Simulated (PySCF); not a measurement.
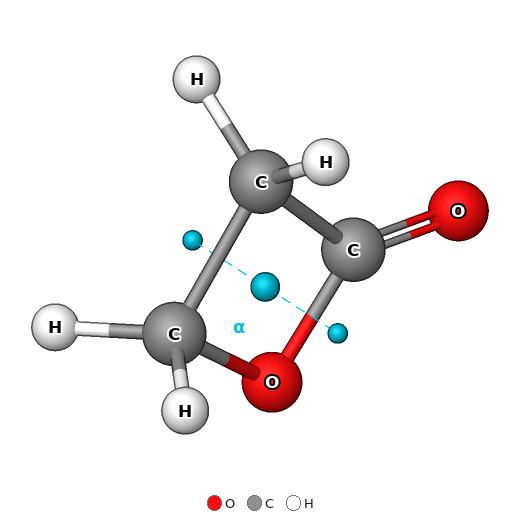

The small points mark where nucleus-independent chemical shifts (NICS) were computed: at the centre of each lettered ring and 1 Å above and below it. The computed structure is the end point of a GFN2-xTB optimisation. No frequency run is at hand to confirm it as a minimum. Properties computed with GIAO PBE0/pcSseg-1 NMR shielding, non-relativistic, gas phase (PySCF 2.14.0).

Give NICS(0), NICS(1) and the out-of-plane component NICS(1)zz for each ring (means of the two sides).

| ring | members | NICS(0) | NICS(1) | NICS(1)zz |
| --- | --- | --- | --- | --- |
| α | C3O | −2.8 | −1.8 | −1.9 |

Values in ppm.

Timing: the PBE0/pcSseg-1 NMR shielding run behind this (9 atoms in its input) took 14 s (wall time) on one thread of Arm Neoverse N1, with a peak memory of 0.49 GiB. The host was shared with other jobs, which can slow a run.
